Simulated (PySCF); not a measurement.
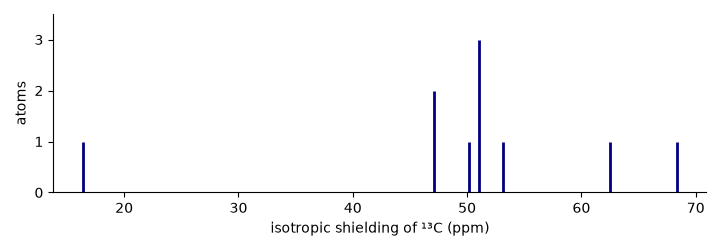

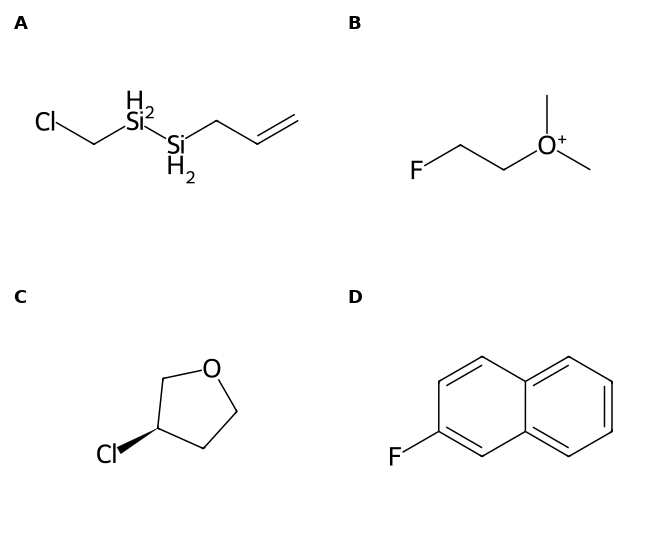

The sticks are computed shieldings of one of the molecules, for one fixed geometry (PBE0-D3(BJ)/def2-SVP) without averaging over rotations. Low shielding means a high chemical shift. Method: GIAO PBE0/pcSseg-1 NMR shielding, non-relativistic, IEF-PCM methanol (PySCF 2.14.0).

Match the spectrum to a structure.

Answer. D, `Fc1ccc2ccccc2c1`. Its 10 C atoms give lines at 16.4, 47.1 (2 atoms), 50.1, 51.0 (3 atoms), 53.1, 62.5, 68.3 ppm.

Run times: 4 timed runs behind this (PBE0/pcSseg-1 NMR shielding; inputs of 13 to 18 atoms) needed 14 to 40 s of wall time each, on one thread (processor not recorded).
